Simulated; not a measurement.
## Electronic structure of C₁₁H₁₁ORu (charge +1) in real space

The calculation's input:

```
crystal:
  periodic: [false, false, false]
  atoms:
    - {symbol: Ru, position_ang: [0.092030, 0.128186, 0.165474]}
    - {symbol: C, position_ang: [0.673573, 1.191870, 1.978426]}
    - {symbol: C, position_ang: [1.279764, -0.115487, 1.980898]}
    - {symbol: C, position_ang: [0.223198, -1.095582, 1.984699]}
    - {symbol: C, position_ang: [-1.031695, -0.396203, 1.980173]}
    - {symbol: C, position_ang: [-0.756690, 1.018206, 1.974494]}
    - {symbol: H, position_ang: [1.207649, 2.150540, 1.989149]}
    - {symbol: H, position_ang: [2.356288, -0.328329, 1.992253]}
    - {symbol: H, position_ang: [0.354265, -2.185229, 1.987841]}
    - {symbol: H, position_ang: [-2.027149, -0.858290, 1.984717]}
    - {symbol: H, position_ang: [-1.504455, 1.821296, 1.982187]}
    - {symbol: C, position_ang: [-0.554503, -1.170821, -1.618466]}
    - {symbol: O, position_ang: [-1.102796, -2.391569, -1.675024]}
    - {symbol: C, position_ang: [0.872666, -1.097020, -1.518361]}
    - {symbol: C, position_ang: [1.530750, 0.170239, -1.501920]}
    - {symbol: C, position_ang: [0.768362, 1.378843, -1.522784]}
    - {symbol: C, position_ang: [-0.658384, 1.312051, -1.533031]}
    - {symbol: C, position_ang: [-1.316594, 0.042124, -1.550608]}
    - {symbol: H, position_ang: [-2.078269, -2.333413, -1.713191]}
    - {symbol: H, position_ang: [1.443776, -2.035069, -1.467559]}
    - {symbol: H, position_ang: [2.626982, 0.211386, -1.427410]}
    - {symbol: H, position_ang: [1.274413, 2.352671, -1.461637]}
    - {symbol: H, position_ang: [-1.256553, 2.233433, -1.486300]}
    - {symbol: H, position_ang: [-2.416617, -0.003835, -1.524022]}
basis:
  gaussian: {orbitals: def2-TZVP, initial_orbitals: start.molden}
total_charge: 1
hamiltonian: {xc: pbe0, dispersion: d4}
scf: {omitted_lower_state_checks: [starts]}
output: {orbitals: {seedname: orbitals}}
```

Launched as:

```sh
dft run in.yaml --threads 4 --pin off --events-out ev --progress --plain --max-ram 9574MiB
```

Geometry: PBE-D4/def2-SVP; core potentials replace the inner electrons of Ru.

Computed with an electronic-structure code, RKS PBE0-D4/def2-TZVP.

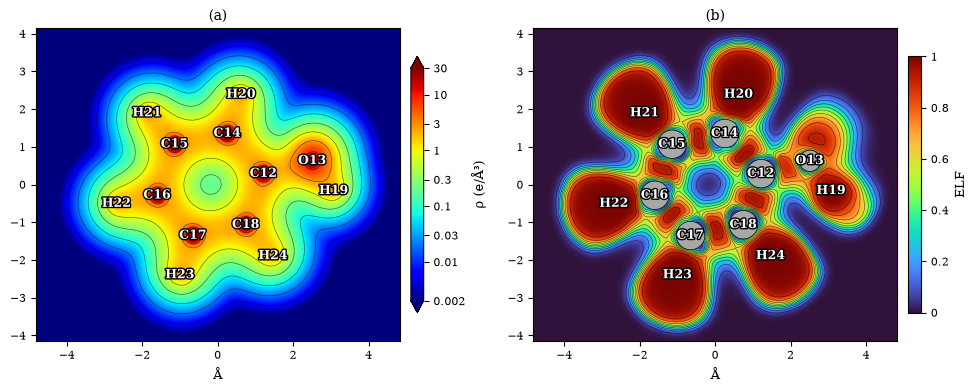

Figure 1. (a) electron density; (b) electron localisation function on the plane of atoms C12, O13 and H19. Grey discs cover the atomic cores in the ELF map.

**Describe what can be read from this map.**

- The section cuts through C, O and H sites.
- C–O (1.34 Å): ρ is about 2.5 e/Å³ halfway, with its minimum of 2.1 e/Å³ about 0.5 Å from C; the ELF peaks at about 0.90 between the atoms, as expected for a polar covalent bond.
- C–C (1.43 Å): the density is about 2 e/Å³ at the midpoint; the ELF peaks at about 0.95 between the atoms; a covalent bond.
- O–H (0.98 Å): the density is about 3.7 e/Å³ at the midpoint; the ELF climbs to about 1 towards the hydrogen, as it does in any bond to H; a covalent bond by its length.
- C–H (1.10 Å): ρ is about 2 e/Å³ halfway; the ELF climbs to about 1 towards the hydrogen (a covalent bond by its length).
- The ELF also peaks beside O13, away from the bonds: lone-pair regions.

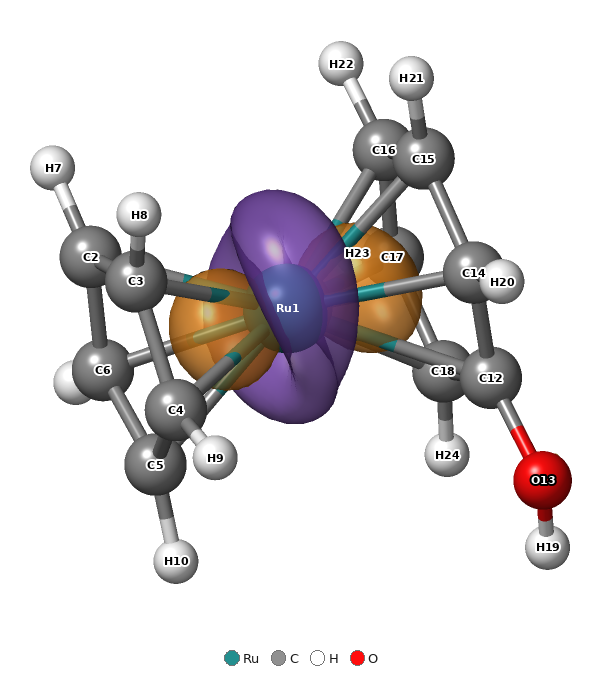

Figure 2. The HOMO−1 at ±0.15 Å⁻³ᐟ² (orange and purple are the two phases), seen at a tilt.

**Describe this orbital and give its energy.**

Its weight (Hirshfeld) is mainly on Ru1 (about 75 %). Its energy is −11.17 eV.

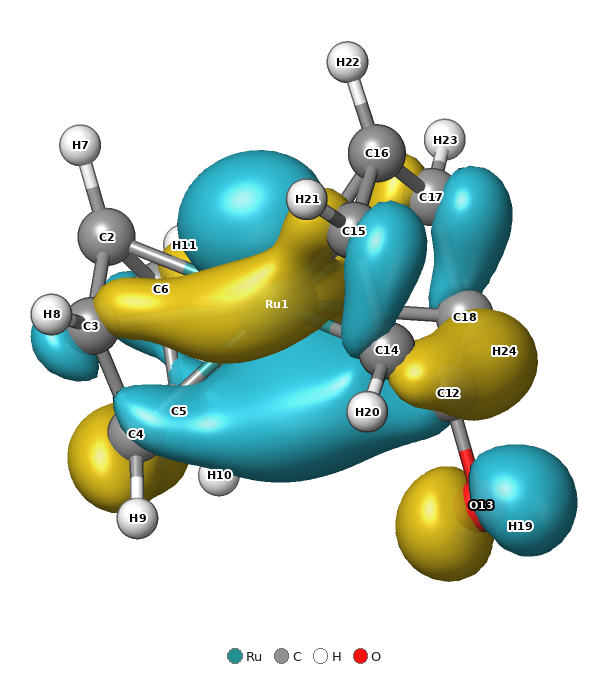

Figure 3. The HOMO at ±0.08 Å⁻³ᐟ² (yellow and cyan are the two phases), seen at a tilt.

**Where does this orbital lie, and at what energy?**

Its weight (Hirshfeld) is mainly on Ru1 (about 60 %), O13 (about 10 %) and C12 (about 5 %). Its energy is −11.07 eV.

Run time: the PBE0-D4/def2-TZVP single point behind this (24 atoms in its input) needed 21 s (wall time) on 4 threads of Intel Xeon Platinum 8488C. The host was shared, and the program was a development build.
